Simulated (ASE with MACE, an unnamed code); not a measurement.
# P in place of Si at several sites of Σ13 (320)[001] symmetric tilt boundary in Si (56 atoms), part 2 of 3

At which site of Σ13 (320)[001] symmetric tilt boundary in Si (56 atoms) does P in place of Si cost least, and what about the site decides it?

unnamed code; Kohn-Sham DFT, PBE, PAW (set soft_2), plane waves.

The cell: 56 Si. The cell is under 6 Å thick along one periodic direction.

So far. Step 2 (Single point at the start): The r.m.s. force at the start is 0.13 eV/Å. Step 3 (Relaxation): The relaxation converged after 3 steps, 0.259 eV below its start, with a largest force component of 0.018 eV/Å.

### 4. Single point at the relaxed geometry

One more single point at the end of the walk gives the fuller output and checks the residual forces.

Input file input.yaml:

```yaml
crystal:
  lattice:
    - [5.469, 0.0, 0.0]
    - [2.7345, 9.85938, 0.0]
    - [0.0, 0.0, 21.58622]
  atoms:
    - { symbol: Si, position: [0.30215, 0.20364, 0.98219] }
    - { symbol: Si, position: [0.65164, 0.01722, 0.00543] }
    - { symbol: Si, position: [0.55483, 0.82229, 0.03719] }
    - { symbol: Si, position: [0.97149, 0.67156, 0.05246] }
    - { symbol: Si, position: [0.8111, 0.47875, 0.05896] }
    - { symbol: Si, position: [0.09705, 0.26627, 0.07695] }
    [... 44 atom lines left out ...]
    - { symbol: Si, position: [0.51834, 0.50296, 0.57695] }
    - { symbol: Si, position: [0.80428, 0.29048, 0.55896] }
    - { symbol: Si, position: [0.64389, 0.09767, 0.55246] }
    - { symbol: Si, position: [0.06055, 0.94694, 0.53719] }
    - { symbol: Si, position: [0.96375, 0.75201, 0.50543] }
    - { symbol: Si, position: [0.31324, 0.56559, 0.48219] }
kpoints:
  mp_grid: { grid: [2, 1, 1] }
hamiltonian:
  xc: pbe
scf:
  occupations: { method: fermi_dirac, width: 0.025 }
output:
  forces: true
  stress: true
  populations: true
  dos:
    method: { smearing: { sigma: 0.08 } }
    de: 0.1
    projected:
      site_lists:
        Si: [Si]
        lower_grain: [0, 1, 2, 3, 4, 5, 6, 7, 8, 9, 10, 11, 12, 13, 14, 15, 16, 17, 18, 19, 20, 21, 22, 23, 24, 25, 26, 27]
        upper_grain: [28, 29, 30, 31, 32, 33, 34, 35, 36, 37, 38, 39, 40, 41, 42, 43, 44, 45, 46, 47, 48, 49, 50, 51, 52, 53, 54, 55]
  eigenvalues: true
  write_density: true
  write_potential: true
  volumetric_format: npy
```

The run is started by

```
$ dft run input.yaml --threads 4 --pin off --max-ram 8192MiB --backend cpu --events-out ev --progress --plain --runs-dir out
```

Numbers of over 12 decimals in the logs are rounded to 6 here.

What it wrote:

```text
[...]
Crystal: 56 atoms, lattice volume = 1163.949 Å³
Basis set: ecut = 420 eV, 22709 PW (Γ), exchange–correlation on 80×144×300 points (8 copies of the dense FFT grid, shifted against one another)
Bands: 168, of which v1, the nominal top of the filled ones, is band 112 counted from 1 (111 counted from 0)
Symmetry: 4 space group operations
[...]
k-points: 2
[...]
SCF iter   1: F=—  HF=-35600.182451 eV  |F-HF|=—  |Δ(HF+E_count)|=         —  Δρ=2.09e-3  dr2=8.60e-2  ethr=1.77e-3  ⟨swp⟩=7.0  Hψ=1721  notcnv=0  defer=25
[...]
SCF iter   7: F=-35600.175888 eV  HF=-35600.175888 eV  |F-HF|=2.90e-9  |Δ(HF+E_count)|=   1.19e-7  Δρ=5.65e-7  dr2=8.42e-9  ethr=4.46e-11  ⟨swp⟩=19.0  Hψ=2915  notcnv=0
SCF 1 converged in 7 iterations: F = -35600.175888 eV  dr2 = 8.42e-9
[...]
SCF converged after 7 iterations
Free energy (F): -35600.175888 eV
[...]
Internal energy: -35600.175888 eV  (E = F + TS)
E sigma→0 (E₀):  -35600.175888 eV
Entropy (-TS):   -0.000000 eV (-0.000 meV/atom)
Fermi energy:    6.101067 eV
[...]
--- Forces (eV/Å), atoms counted from 1 ---
  atom   1  Si    -0.00095406    -0.00523489    -0.00848806
  atom   2  Si    -0.00210378     0.00943556     0.00212955
  atom   3  Si    -0.00233971    -0.00831737     0.00351983
  atom   4  Si     0.00973135    -0.00958417    -0.01190629
  atom   5  Si    -0.00185620     0.01472751    -0.00060381
  atom   6  Si    -0.00576909    -0.00769263     0.00535176
  atom   7  Si     0.01126024    -0.00285055     0.00312522
  atom   8  Si     0.00025688     0.01120172    -0.01223468
  atom   9  Si     0.00288026    -0.01094810     0.01820481
  atom  10  Si    -0.00222894     0.00150626     0.00733280
  atom  11  Si     0.00715109     0.00339982     0.01131944
  atom  12  Si    -0.00063170    -0.00108832    -0.00061827
  atom  13  Si    -0.00792323    -0.00023851     0.00633504
  atom  14  Si     0.00035251     0.00582697    -0.00559209
[...]
atom  55  Si     0.00210378    -0.00943556     0.00212955
  atom  56  Si     0.00095406     0.00523489    -0.00848806
  max |Σ_I F_I| component: 6.94e-18 eV/Å
--- Stress (GPa, compression-positive) ---
       -2.336425      -0.626097      -0.000000
       -0.626097      -0.279863      -0.000000
       -0.000000      -0.000000      -1.035035
  P = ⅓ Tr σ = -1.2171 GPa (-12.171 kbar)
--- Band table (eV) ---
[...]
--- Löwdin populations: 56 sites ---
  site symbol       q [e]
     0     Si      3.9762
     1     Si      3.9338
     2     Si      3.9786
[...]
55     Si      3.9762
  spilling = 0.009832 (of n_electrons = 224.000000)
```

Run time: 18 s. Hardware: 4 threads of Arm Neoverse V1, shared host; peak memory 2.4 GiB.

The run gave:

- free energy: -35600.1759 eV
- free energy per atom: -635.7174 eV/atom
- SCF cycles: 7
- pressure: -1.217 GPa
- r.m.s. force component: 0.00733 eV/Å
- longest force: 0.02144 eV/Å
- Fermi energy: 6.101 eV
- gap (highest filled to lowest empty level): 0.777 eV
- spilling of the projection: 0.009832

The mean of these charges, 0.039 e, is only the charge that the projection spills.

Löwdin charges by element (they lack the spilled electrons, 0.039 e an atom on average):

```
element  coordination  atoms  mean charge (e)  spread   least    most
     Si           all     56           0.0393  0.0119  0.0214  0.0662
```

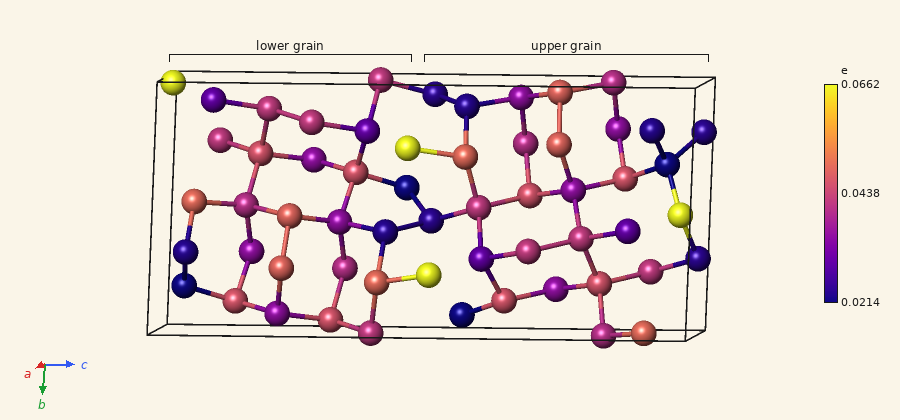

Atoms coloured by Löwdin charge. Bonds to atoms that aren't drawn are left out. Some periodic images of atoms are drawn too.

By region:

```
     region  atoms  mean length of the force (eV/Å)
lower grain     28                            0.012
upper grain     28                            0.012
```

States in the cell by windows of 1 eV, zero at the Fermi level; the larger projections on atomic orbitals stand beside the total:

```
from (eV)  to (eV)  total  Si p  lower grain  upper grain  Si s
      -13      -12    0.8   0.0          0.4          0.4   0.8
      -12      -11    3.9   0.7          1.9          1.9   3.2
      -11      -10   19.9   5.7          9.9          9.9  14.1
      -10       -9   15.4   4.7          7.7          7.7  10.6
       -9       -8   13.2   4.6          6.6          6.6   8.5
       -8       -7   18.4   8.3          9.2          9.2  10.1
       -7       -6   15.2   8.4          7.5          7.5   6.6
       -6       -5   12.4   7.4          6.2          6.2   4.9
       -5       -4   20.5  16.4         10.2         10.2   3.9
       -4       -3   32.9  30.3         16.3         16.3   2.3
       -3       -2   32.5  30.3         16.1         16.1   1.8
       -2       -1   29.6  28.1         14.6         14.6   1.0
       -1        0    9.2   8.7          4.5          4.5   0.2
        0        1    7.9   4.9          3.5          3.5   2.1
        1        2   25.2  14.6         10.9         10.9   7.2
        2        3   42.3  27.0         17.4         17.4   7.8
```

The curve was stored every 0.100 eV, coarse against its broadening of 0.08 eV, so these counts are rough.

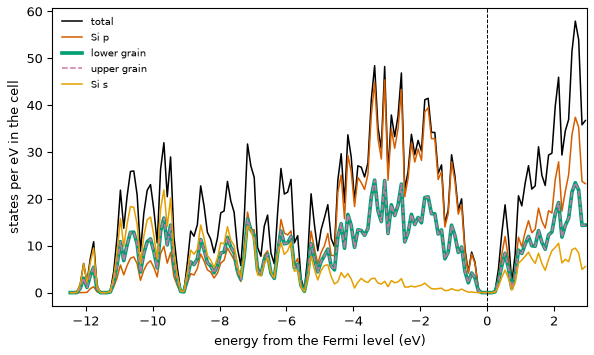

Total and projected density of states, with the broadening of the input.

The levels nearest the highest filled one (over half full), pooled over k-points and spins:

```
level less the highest filled one (eV)  occupation
                                -0.426           2
                                -0.415           2
                                -0.345           2
                                -0.321           2
                                -0.107           2
                                     0           2
                                 0.777           0
                                 0.880           0
                                 0.906           0
                                 0.965           0
                                  1.01           0
                                  1.28           0
```

Planar average of the electrostatic potential energy along the normal, with the Fermi level as zero, after a running mean with a triangular window 4 Å wide at its base:

```
height (Å)  potential energy (eV)
       0.0                  -4.45
       0.9                  -4.69
       1.7                  -4.87
       2.6                  -4.86
       3.5                  -4.90
       4.3                  -4.90
       5.2                  -4.94
       6.0                  -4.88
       6.9                  -4.90
       7.8                  -4.85
       8.6                  -4.84
       9.5                  -4.54
      10.4                  -4.44
      11.1                  -4.49
      11.9                  -4.79
      12.8                  -4.86
      13.7                  -4.89
      14.5                  -4.88
      15.4                  -4.93
      16.3                  -4.92
      17.1                  -4.89
      18.0                  -4.88
      18.9                  -4.86
      19.7                  -4.76
      20.6                  -4.47
      21.4                  -4.44
```

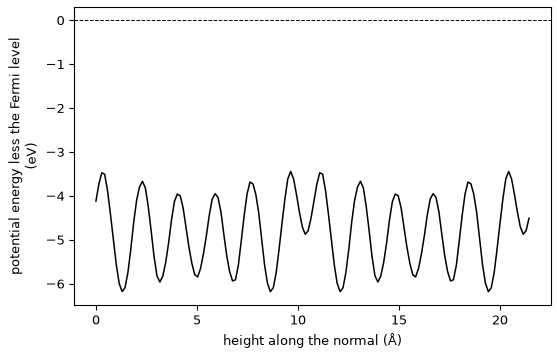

Planar average of the electrostatic potential energy; the dashed line is the Fermi level.

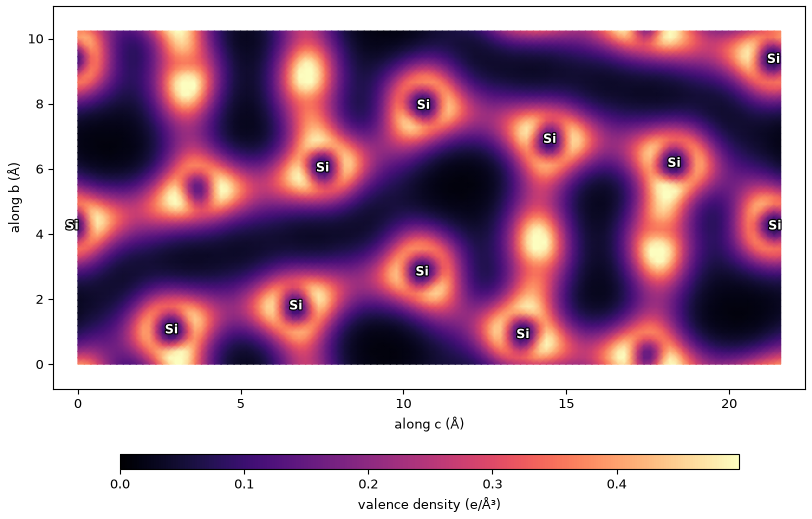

Valence density in the cb plane at fractional x = 0.296, with atoms of Si within 0.2 Å of it. It is the smooth field of the valence electrons, not physical close to the nuclei. The map starts off the cell's origin, so that atoms lie inside it.

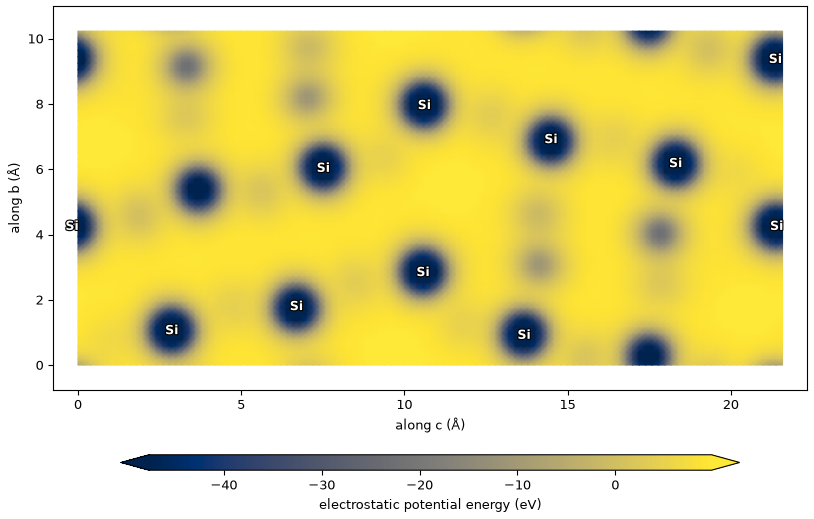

Electrostatic potential energy in the cb plane at fractional x = 0.296, with atoms of Si within 0.2 Å of it. With pseudopotentials it is smooth inside the atoms' cores, unlike the true potential. The map starts off the cell's origin, so that atoms lie inside it.

Filled and empty levels are parted by 0.777 eV on the run's k-points; the mesh holds the band edges only if they fold onto it, so the gap at this level can be narrower or closed, while semilocal functionals tend to narrow gaps against experiment. Löwdin charges run from +0.02 to +0.07 e, about a mean that is the spilled charge alone. The largest share in the top eV of filled states is Si p (97 % of the projected weight), and in the lowest eV of empty states Si p (66 % of the projected weight).

### 5. P on a site of Si, site Si33

The site has 4 bonded neighbours (Si4) at 2.38 Å on average, by cutoffs that count no bonds between two metal atoms or like ions, in the upper grain. The change is made in the relaxed cell and the atoms are relaxed again, with spin allowed.

Input file input.yaml:

```yaml
crystal:
  lattice:
    - [5.469, 0.0, 0.0]
    - [2.7345, 9.85938, 0.0]
    - [0.0, 0.0, 21.58622]
  atoms:
    [... atom lines 1 to 29 left out ...]
    - { symbol: Si, position: [0.65164, 0.51722, 0.95709] }
    - { symbol: Si, position: [0.55483, 0.32229, 0.92533] }
    - { symbol: Si, position: [0.97149, 0.17156, 0.91006], spin: 0.6 }
    - { symbol: P, position: [0.8111, 0.97875, 0.90356], spin: 0.6 }
    - { symbol: Si, position: [0.09705, 0.76627, 0.88557], spin: 0.6 }
    - { symbol: Si, position: [0.9304, 0.57135, 0.8707] }
    - { symbol: Si, position: [0.29557, 0.39167, 0.8388] }
    [... atom lines 37 to 56 left out ...]
magnetization:
  spin_polarized: true
kpoints:
  mp_grid: { grid: [2, 1, 1] }
hamiltonian:
  xc: pbe
scf:
  occupations: { method: fermi_dirac, width: 0.025 }
  lower_state_search: "off"
output:
  forces: true
  eigenvalues: true
relax:
  f_tol: 0.05
  max_steps: 90
```

What it wrote:

```text
[...]
Crystal: 56 atoms, lattice volume = 1163.949 Å³
Basis set: ecut = 420 eV, 22709 PW (Γ), exchange–correlation on 80×144×300 points (8 copies of the dense FFT grid, shifted against one another)
Bands: 170, of which v1, the nominal top of the filled ones, is band 113 counted from 1 (112 counted from 0)
Symmetry: 1 space group operations
[...]
k-points: 2
[...]
Starting moments: Σ|m| = 3 μB on 5 of 56 sites
[...]
SCF iter   1: F=—  HF=-35724.719888 eV  |F-HF|=—  |Δ(HF+E_count)|=         —  Δρ=2.23e-2 (↑2.22e-2 ↓2.23e-2)  dr2=2.41e1  dr2_m=1.75e-1  M=0.137 μB ∫|m|=0.659 μB  β_m=0.30  ethr=3.10e-3  ⟨swp⟩=8.5  Hψ=3555  notcnv=0  defer=56
[...]
spin=Collinear: Resta preconditioning applied to the charge; magnetization (m = ρ↑ − ρ↓) channel mixes plain (no charge-response kernel on spin).
SCF iter   2: F=—  HF=-35722.442694 eV  |F-HF|=—  |Δ(HF+E_count)|=    2.28e0  Δρ=1.67e-2 (↑1.64e-2 ↓1.67e-2)  dr2=1.24e1  dr2_m=8.86e-2  M=0.259 μB ∫|m|=0.566 μB  β_m=0.30  ethr=3.10e-3  ⟨swp⟩=2.0  Hψ=788  notcnv=0  defer=102
[...]
spin=Collinear: Kerker preconditioning applied to the charge; magnetization (m = ρ↑ − ρ↓) channel mixes plain (no charge-response kernel on spin).
SCF iter   3: F=—  HF=-35720.162502 eV  |F-HF|=—  |Δ(HF+E_count)|=    2.28e0  Δρ=5.36e-3 (↑4.27e-3 ↓5.36e-3)  dr2=4.55e0  dr2_m=4.52e-2  M=0.240 μB ∫|m|=0.494 μB  β_m=0.30  ethr=3.10e-3  ⟨swp⟩=4.0  Hψ=1124  notcnv=0  defer=121
SCF iter   4: F=—  HF=-35719.959727 eV  |F-HF|=—  |Δ(HF+E_count)|=   2.03e-1  Δρ=2.37e-3 (↑1.77e-3 ↓2.37e-3)  dr2=1.82e0  dr2_m=2.51e-2  M=0.195 μB ∫|m|=0.393 μB  β_m=0.30  ethr=2.02e-3  ⟨swp⟩=1.5  Hψ=718  notcnv=0  defer=187
[...]
SCF iter   8: F=—  HF=-35719.911970 eV  |F-HF|=—  |Δ(HF+E_count)|=   1.50e-3  Δρ=5.33e-4 (↑5.06e-4 ↓5.33e-4)  dr2=6.47e-3  dr2_m=2.69e-3  M=0.053 μB ∫|m|=0.159 μB  β_m=0.30  ethr=7.34e-6  ⟨swp⟩=2.8  Hψ=1174  notcnv=0  defer=191
[...]
spin-set hold released at iteration 8 (site moments contracting): the magnetisation degrees of freedom join the quasi-Newton model from the next iteration; the mixer history was flushed
SCF iter   9: F=—  HF=-35719.914308 eV  |F-HF|=—  |Δ(HF+E_count)|=   2.34e-3  Δρ=4.07e-4 (↑3.80e-4 ↓4.07e-4)  dr2=5.16e-3  dr2_m=1.54e-3  M=0.042 μB ∫|m|=0.131 μB  β_m=0.65  ethr=2.88e-6  ⟨swp⟩=1.5  Hψ=539  notcnv=0  defer=191
[...]
SCF iter  13: F=-35719.917840 eV  HF=-35719.917854 eV  |F-HF|=1.37e-5  |Δ(HF+E_count)|=   1.08e-5  Δρ=5.66e-6 (↑5.66e-6 ↓5.34e-6)  dr2=1.61e-5  dr2_m=1.27e-7  M=0.001 μB ∫|m|=0.003 μB  ethr=1.79e-8  ⟨swp⟩=4.5  Hψ=2492  notcnv=0
WARN: the starting moments were not kept: the SCF closed with an absolute magnetisation of 3.0e-3 μB, where they sum to 3 μB in size (5 sites). That is at most 0.1 of that sum. Measured as dr2_m measures the in/out step, that magnetisation stands 8.0e-8 eV from none, [...]
SCF 1 converged in 13 iterations: F = -35719.917840 eV  dr2 = 1.61e-5
[...]
relax step   1: F+E_penalty+E_count = -35719.91784043 eV  Δ(F+E_penalty+E_count) = +0.000e0 eV  max|allowed force component| = 2.840e-1 eV/Å  Δτ_max = 0.0000 Å  (13 SCF iters, dr2 threshold 6.25e-5 eV, accepted)
[...]
relax step   2: F+E_penalty+E_count = -35719.96192507 eV  Δ(F+E_penalty+E_count) = -4.408e-2 eV  max|allowed force component| = 1.300e-1 eV/Å  Δτ_max = 0.0395 Å  (7 SCF iters, dr2 threshold 5.04e-6 eV, accepted)
[...]
relax step   3: F+E_penalty+E_count = -35719.96716022 eV  Δ(F+E_penalty+E_count) = -5.235e-3 eV  max|allowed force component| = 2.933e-2 eV/Å  Δτ_max = 0.0196 Å  (8 SCF iters, accepted)
SCF converged after 8 iterations
Magnetization: -0.0000 μB (112.5000 up, 112.5000 down)
Absolute magnetization: 0.0001 μB (∫|ρ↑−ρ↓|, with the PAW one-centre terms)
[...]
Per-site moments (μB) at R_I (Å): [(6.658643590522433e-7, 0.963095), (-1.6039771095687903e-6, 0.952926), (5.199285279146711e-8, 0.952926), (2.9234460008593387e-7, 0.956348), (-2.170746655300239e-7, 0.970359), [...]
Free energy (F): -35719.967160 eV
[...]
Internal energy: -35719.963050 eV  (E = F + TS)
E sigma→0 (E₀):  -35719.965105 eV
Entropy (-TS):   -0.004110 eV (-0.073 meV/atom)
Fermi energy:    6.412534 eV
[...]
Σ components = -35719.967160   (vs F -35719.967160, Δ=0.00e0)
--- Forces (eV/Å), atoms counted from 1 ---
  atom   1  Si     0.00254385    -0.00571037    -0.00173050
  atom   2  Si    -0.00613793    -0.01032030    -0.02933247
  atom   3  Si    -0.00959650     0.01088349     0.00445841
  atom   4  Si    -0.00277297    -0.00944991     0.01066247
[...]
atom  56  Si    -0.00460967     0.00103063     0.00011889
  max |Σ_I F_I| component: 1.02e-5 eV/Å
--- Band table (eV) ---
[...]
--- Relaxed structure (3 steps of the walk, 3 accepted, 0 SCFs on fresh bases) ---
  F+E_penalty+E_count = -35719.96716022 eV   max|allowed force component| = 2.933e-2 eV/Å
  atoms:
    - { symbol: Si, position: [0.300098, 0.205541, 0.981679] }
    - { symbol: Si, position: [0.649875, 0.016723, 0.00358756] }
    - { symbol: Si, position: [0.553807, 0.821562, 0.036755] }
    - { symbol: Si, position: [0.971157, 0.673153, 0.052231] }
[...]
- { symbol: Si, position: [0.313159, 0.564829, 0.482114] }
```

It took 88 s on 4 threads; peak memory 3.8 GiB.

The program notes that starting moments were not kept. Further notices: filled band counts differ across k points.

The relaxation converged after 3 steps, 0.0493 eV below its start, with a largest force component of 0.029 eV/Å.

Local excerpt of 12 atoms (numbers count through the whole input) about the P atom, after relaxation; x, y, z are measured from there.

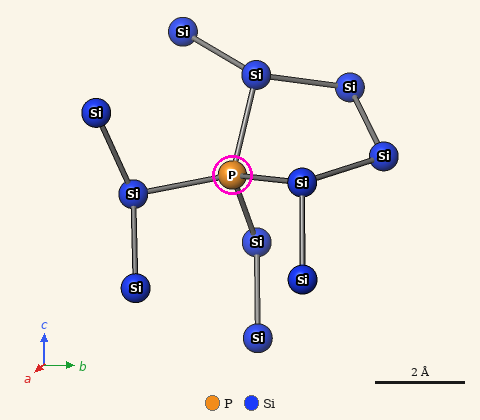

The atoms of the table, within 3.8 Å (arrows a, b, c point along x, y, z); some may hide others; the central atom is ringed.

```
atom      x      y      z  distance (Å)  bonds
 P33   0.00   0.00   0.00          0.00      4
Si34   0.97  -2.08  -0.34          2.32      4
 Si2  -0.80   0.38   2.17          2.34      4
Si32   1.38   1.91   0.17          2.37      4
Si38  -1.60   0.22  -1.84          2.45      4
Si31  -0.48   3.39   0.48          3.46      4
 Si1  -2.19   2.24   1.69          3.56      4
Si39   2.45  -1.70  -2.21          3.72      4
Si29   1.92  -2.73   1.68          3.73      4
 Si3  -1.86  -1.55   2.88          3.76      4
Si37   2.51   2.17  -1.84          3.80      4
Si43  -0.23   0.54  -3.78          3.82      4
```

The column of bonds counts only the pairs Si-Si within 2.93 Å, Si-P within 2.83 Å; other neighbours, such as metal atoms beside each other in a compound, aren't counted, and periodic images can show an atom twice.

The largest move is 0.05 Å, by Si30.

### 6. P on a site of Si, site Si23

The site has 4 bonded neighbours (Si4) at 2.38 Å on average, in the lower grain. 

Input and log are left out; they have the form of those shown for this kind of step.

Elapsed: 2 min, on 4 threads of Arm Neoverse V1, shared host; peak memory 3.8 GiB; 7.5 min of CPU time.

The relaxation converged after 4 steps, 0.0779 eV below its start, with a largest force component of 0.020 eV/Å.

A closer look about the P atom, after relaxation: 11 atoms, nearest first, numbered in the order of the input, with positions taken from that point.

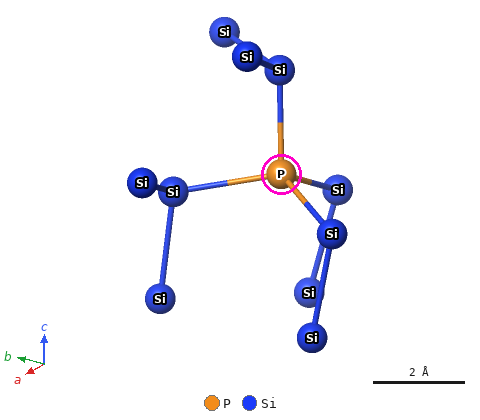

The atoms of the table, within 3.9 Å (arrows a, b, c point along x, y, z); some may hide others; the central atom is ringed.

```
atom      x      y      z  distance (Å)  bonds
 P23   0.00   0.00   0.00          0.00      4
Si28  -0.93   0.62   2.02          2.31      4
Si24   0.98  -2.07   0.39          2.32      4
Si18  -1.50  -0.38  -1.85          2.41      4
Si22   1.40   1.93  -0.35          2.41      4
Si27  -2.41   2.39   1.47          3.70      4
Si19   2.55  -2.31  -1.46          3.74      4
Si53   1.01   0.85   3.53          3.77      4
Si21  -0.13   3.69  -1.03          3.83      4
Si13  -0.14  -0.71  -3.78          3.85      4
Si17   2.63   1.51  -2.38          3.85      4
```

The column of bonds counts only the pairs Si-Si within 2.88 Å, Si-P within 2.83 Å; other neighbours, such as metal atoms beside each other in a compound, aren't counted, and periodic images can show an atom twice.

The largest move is 0.10 Å, by Si27.

### 7. P on a site of Si, site Si26

The site has 4 bonded neighbours (Si4) at 2.36 Å on average, in the lower grain. 

Input and log are left out; they have the form of those shown for this kind of step.

Run time: 2 min. Hardware: 4 threads of Arm Neoverse V1, shared host; peak memory 3.8 GiB.

The relaxation converged after 4 steps, 0.0909 eV below its start, with a largest force component of 0.022 eV/Å.

### 8. P on a site of Si, site Si11

The site has 4 bonded neighbours (Si4) at 2.40 Å on average, in the lower grain. 

Input and log are left out; they have the form of those shown for this kind of step.

Wall time 91 s (4 threads of Arm Neoverse V1, shared host); peak memory 3.8 GiB; 5.7 min of CPU time.

The relaxation converged after 3 steps, 0.0461 eV below its start, with a largest force component of 0.035 eV/Å.

A closer look about the P atom, after relaxation: 10 atoms, nearest first, numbered in the order of the input, with positions taken from that point.

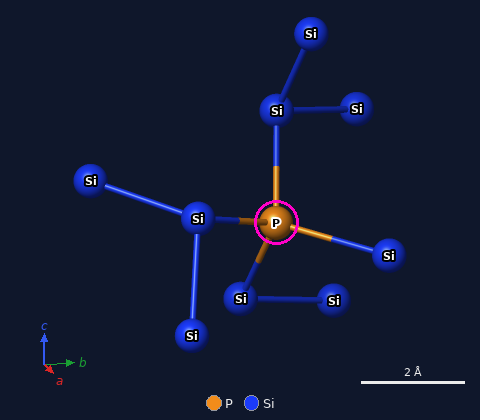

The atoms of the table, within 3.8 Å (arrows a, b, c point along x, y, z); some may hide others; the central atom is ringed.

```
atom      x      y      z  distance (Å)  bonds
 P11   0.00   0.00   0.00          0.00      4
Si16  -1.32   0.32   1.92          2.35      4
Si12   1.33  -1.88   0.50          2.35      4
 Si6  -1.46  -0.37  -1.86          2.39      4
Si10   1.44   1.93  -0.42          2.45      4
 Si5  -2.44   1.73  -2.24          3.74      4
 Si7   2.55  -2.29  -1.54          3.76      4
Si15  -2.68   2.25   1.52          3.82      4
Si21   0.08   0.69   3.78          3.84      4
Si13  -0.07  -3.71   1.03          3.85      4
```

The column of bonds counts only the pairs Si-Si within 2.93 Å, Si-P within 2.83 Å; other neighbours, such as metal atoms beside each other in a compound, aren't counted, and periodic images can show an atom twice.

The largest move is 0.05 Å, by Si2.

(Part 2 of 3 ends here.)

[Logs are printed without paths, hosts, clocks, repeated set-up lines and the standing remarks that a program may print on its own settings, such as how far it seeks lower states.]

[Hosts, paths, dates, database ids (printed as entryN), source tags and the programs' standing remarks are cut or masked in the printed files.]
